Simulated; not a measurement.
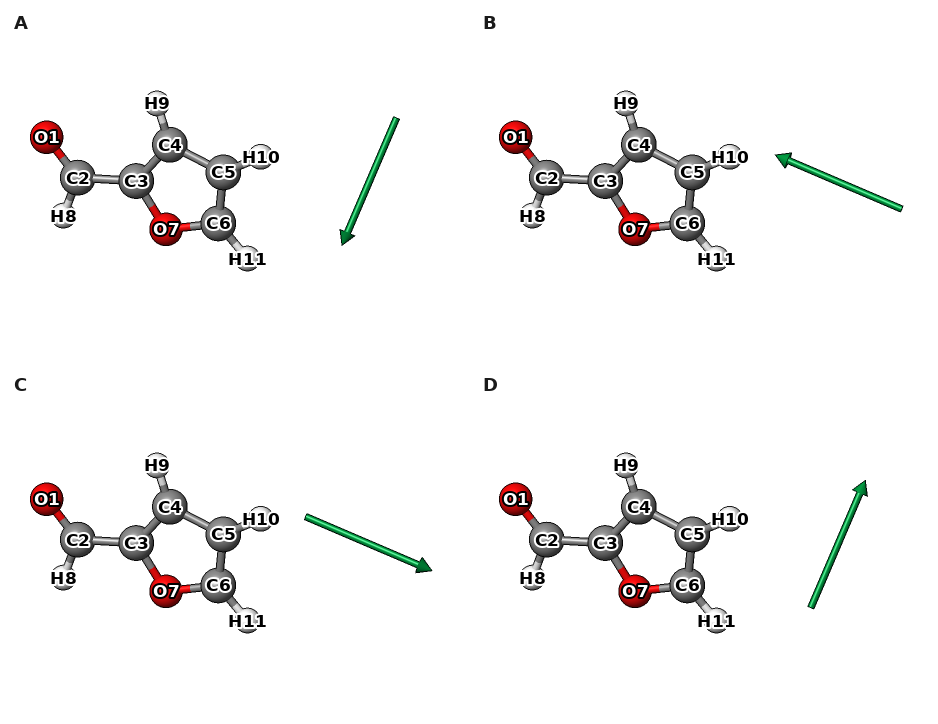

The same molecule four times, each with an arrow. The computed structure is the end point of a PBE0-D4/def2-TZVP optimisation. Method: RKS B3LYP-D4/def2-TZVPP.

Which arrow points along the dipole moment, from the negative to the positive end?

C. The dipole moment is 3.68 D; it points from the side of O1 to the side of H11 (the outermost atoms at the two ends).

A run of the B3LYP-D4/def2-TZVPP single point behind this (11 atoms in its input) took 6.5 s on 4 threads of Arm Neoverse V1. The host was shared with other jobs. The program was a development build.
